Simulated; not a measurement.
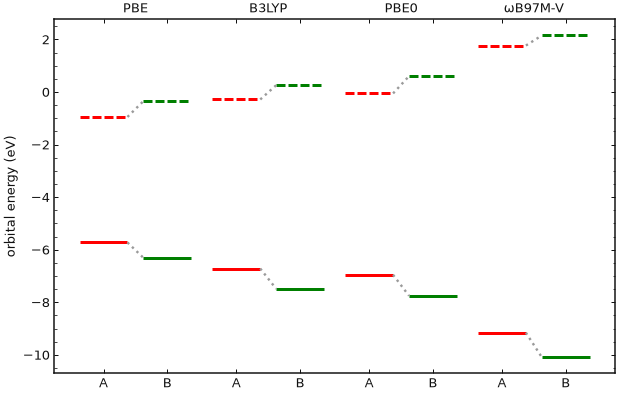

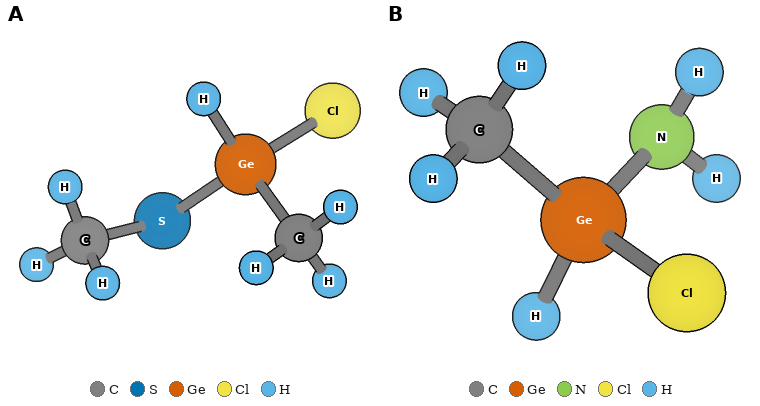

One change: A, C₂H₇ClGeS (SMILES C[S][Ge@@H]([CH3])[Cl]), becomes B, CH₆ClGeN (SMILES [CH3][Ge@@H]([NH2])[Cl]). CH₃S (bound through S) on Ge is replaced by NH₂. HOMO (solid) and LUMO (dashed) computed in def2-TZVPP at PBE0-D4/def2-TZVP geometries, both minima by their frequencies, gas phase. Empty levels above zero depend strongly on the basis.

Q: What does the change do to HOMO and LUMO?

A: PBE: the HOMO falls by 0.58 eV, the LUMO rises by 0.60 eV, and the separation goes from 4.77 to 5.96 eV. B3LYP: the HOMO falls by 0.77 eV, the LUMO rises by 0.54 eV, and the separation goes from 6.43 to 7.75 eV. PBE0: the HOMO falls by 0.80 eV, the LUMO rises by 0.66 eV, and the separation goes from 6.90 to 8.36 eV. ωB97M-V: the HOMO falls by 0.94 eV, the LUMO rises by 0.38 eV, and the separation goes from 10.92 to 12.24 eV.

Q: Do the functionals agree on the effect?

A: They agree on the direction for both levels; the HOMO shift lies between −0.94 and −0.58 eV and the LUMO shift between 0.38 and 0.66 eV, while the separations themselves differ by up to 6.3 eV between functionals.

Known limits of this run: one conformer of each flexible molecule.
